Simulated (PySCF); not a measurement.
Run report: C$_{4}$H$_{5}$NOSi, core-level calculation

System: C$_{4}$H$_{5}$NOSi.
Method: delta-SCF UKS B3LYP, pcX-2 on the ionised atom, pcseg-1 elsewhere, spin-free X2C (PySCF 2.14.0).

Figures and captions count atoms from 1; the log counts them from 0 in places.

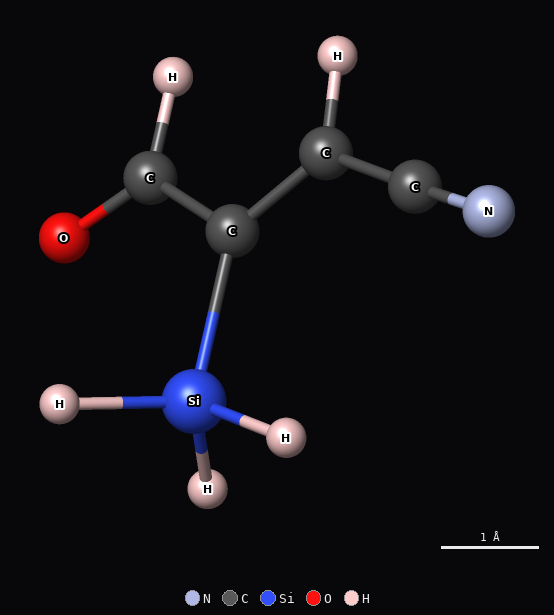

**Figure 1.** The structure as given in the input (ball-and-stick view, seen at a tilt). Bond lengths as drawn: C–C 1.35 to 1.48 Å, C–H 1.10 to 1.12 Å, C–N 1.16 Å, C–O 1.20 Å, C–Si 1.90 Å and H–Si 1.49 Å.

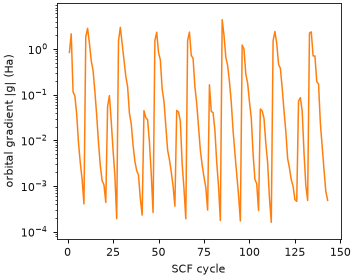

**Figure 2.** Convergence of the self-consistent field: orbital gradient |g| against the SCF cycle. All cycles printed in the log are drawn one after another.

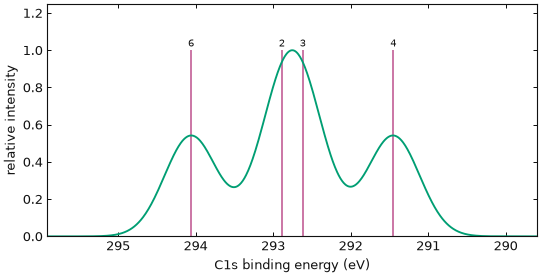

**Figure 3.** C1s binding energies by ΔSCF of the atoms computed, labelled by atom number, with a Gaussian envelope of 0.8 eV full width. They run from 291.45 eV (atom 4) to 294.06 eV (atom 6).

These pictures come from the run below.

Input
```
{"job": {"kind": "xps", "xc": "B3LYP"}, "charge": 0, "multiplicity": 1}
N     -1.862324     2.748583     0.096907
C     -0.905455     2.101493    -0.008954
C      0.290545     1.338603    -0.140252
C      0.365453    -0.007675    -0.057121
Si    -1.060079    -1.225265     0.239015
C      1.711336    -0.606278    -0.215023
O      1.910440    -1.792725    -0.153172
H      1.200819     1.928361    -0.319552
H     -0.782244    -1.990884     1.485502
H     -1.144800    -2.145175    -0.929141
H     -2.318455    -0.442192     0.378198
H      2.546963     0.117967    -0.398152
```

The first line tells a small driver script what to run in PySCF; the rest is the geometry in Å.

Launched with:
```bash
OMP_NUM_THREADS=1 python <driver script> task.json out
```

The program's output
```
ground state, core basis on atom 0 (N), 158 functions
  cycle   1  E = -575.37560072  |g| = 8.41e-01
  cycle   2  E = -574.51831976  |g| = 2.15e+00
  cycle   3  E = -575.52738195  |g| = 1.15e-01
  cycle   4  E = -575.52883138  |g| = 9.36e-02
  cycle   5  E = -575.53087640  |g| = 3.77e-02
  cycle   6  E = -575.53115863  |g| = 8.70e-03
  cycle   7  E = -575.53117391  |g| = 3.16e-03
  cycle   8  E = -575.53117520  |g| = 1.38e-03
  cycle   9  E = -575.53117681  |g| = 4.05e-04
  E(ground) = -575.53084467 Eh
hole in N 1s of atom 0
  cycle   1  E = -559.92096694  |g| = 1.85e+00
[... 123 cycles left out ...]
  cycle   2  E = -553.95286213  |g| = 2.37e+00
  cycle   3  E = -555.46146147  |g| = 7.05e-01
  cycle   4  E = -555.45792909  |g| = 7.03e-01
  cycle   5  E = -555.75173488  |g| = 1.95e-01
  cycle   6  E = -555.75635742  |g| = 1.69e-01
  cycle   7  E = -555.77078116  |g| = 2.34e-02
  cycle   8  E = -555.77105970  |g| = 7.16e-03
  cycle   9  E = -555.77108651  |g| = 2.28e-03
  cycle  10  E = -555.77109019  |g| = 7.53e-04
  cycle  11  E = -555.77109092  |g| = 4.86e-04
  E(ion) = -555.77097120 Eh   <S^2> = 0.7610   hole on atom = 1.000   binding energy = 538.089 eV
```

Key numbers

| quantity | value |
| --- | --- |
| outcome | converged |
| hardware | 1 CPU thread, shared host |
| wall time | 90 s |
| peak memory | 0.65 GiB |

Hardware used: one thread of Arm Neoverse V1. The machine was shared with other jobs.
